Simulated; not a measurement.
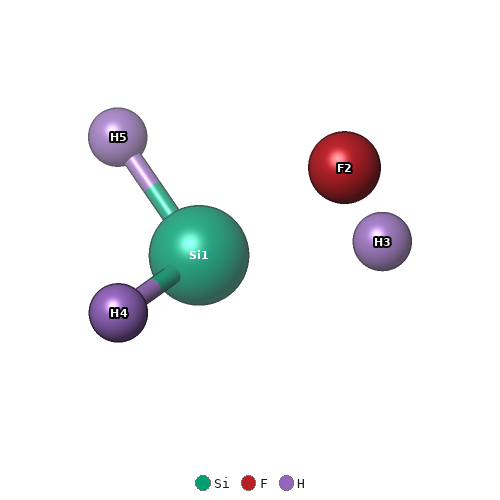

The system is the reacting system FH3Si (fragments FH₃Si where the first distance is long, H₂Si + FH where the second is long); the picture shows the reference structure. The first coordinate is: distance F2–H3 (bond that forms); the second: distance Si1–F2 (bond that breaks). Relaxed at each point: all other coordinates. Grid: 10 × 10 points. Points are written as (first, second). All energies are given in kcal/mol relative to a guessed transition structure relaxed with its forming and breaking bonds held. Energies and slopes of some neighbouring points disagree (a jump in structure or state, or too coarse a mesh). The reference is spin-restricted, so regions where a bond is pulled apart into radicals lie too high. These are results of RKS wB97X-V/def2-SVP, not measurements.

Its coordinates:

```xyz
5

Si   -0.5390   -0.1856    0.2081
F     1.2582   -0.0040   -0.6616
H     0.7287   -1.0861   -0.8191
H    -0.2137    0.2466    1.6091
H    -1.2343    1.0291   -0.3365
```

Range: distance F2–H3 (bond that forms) from 0.819 to 2.319 Å; distance Si1–F2 (bond that breaks) from 1.539 to 3.039 Å.

Q: What landscape does the calculation give?

A: The lowest grid point is at (2.319 Å, 1.635 Å), −89 kcal/mol from a guessed transition structure relaxed with its forming and breaking bonds held. It lies at the edge of the scanned range, so the true minimum may lie outside. Some other grid points that lie below all their computed neighbours, which need not make them true minima: (0.915 Å, 2.258 Å) (75 kcal/mol higher). The highest grid point, (2.114 Å, 3.039 Å), lies 140 kcal/mol above the lowest.

| second ↓, first → | 0.819 | 0.915 | 1.048 | 1.199 | 1.363 | 1.538 | 1.723 | 1.915 | 2.114 | 2.319 |
| --- | --- | --- | --- | --- | --- | --- | --- | --- | --- | --- |
| 3.039 | 2 | −9 | −1 | 14 | 29 | 41 | 47 | 50 | 50 | 49 |
| 2.834 | 0 | −10 | −3 | 12 | 25 | 34 | 38 | 39 | 37 | 35 |
| 2.635 | −2 | −12 | −5 | 8 | 19 | 25 | 27 | 25 | 22 | 18 |
| 2.443 | −3 | −13 | −7 | 5 | 13 | 15 | 13 | 9 | 4 | −1 |
| 2.258 | −4 | −14 | −8 | 1 | 5 | 3 | −2 | −9 | −16 | −21 |
| 2.083 | −3 | −14 | −8 | −3 | −4 | −10 | −19 | −28 | −37 | −43 |
| 1.919 | 1 | −10 | −6 | −5 | −12 | −24 | −36 | −48 | −57 | −65 |
| 1.768 | 10 | −1 | 1 | −4 | −17 | −34 | −50 | −63 | −74 | −81 |
| 1.635 | 27 | 15 | 14 | 3 | −16 | −37 | −56 | −71 | −82 | −89 |
| 1.539 | 49 | 36 | 32 | 15 | −8 | −33 | −53 | −69 | −81 | −87 |

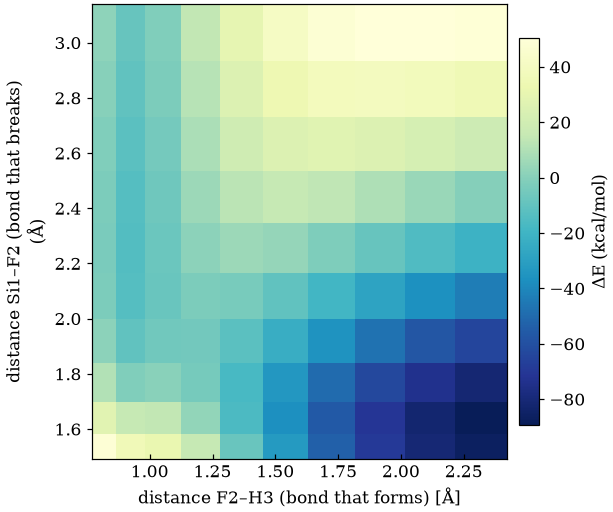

In the figure: one coloured cell a grid point.

Each point was launched as `dft run input.yaml --threads 1 --pin off --max-ram 2560MiB --backend cpu --events-out ev --progress --plain --runs-dir out`. Time for the 100 points that were run: 23 min on 1 thread of Arm Neoverse N1, on a shared host.
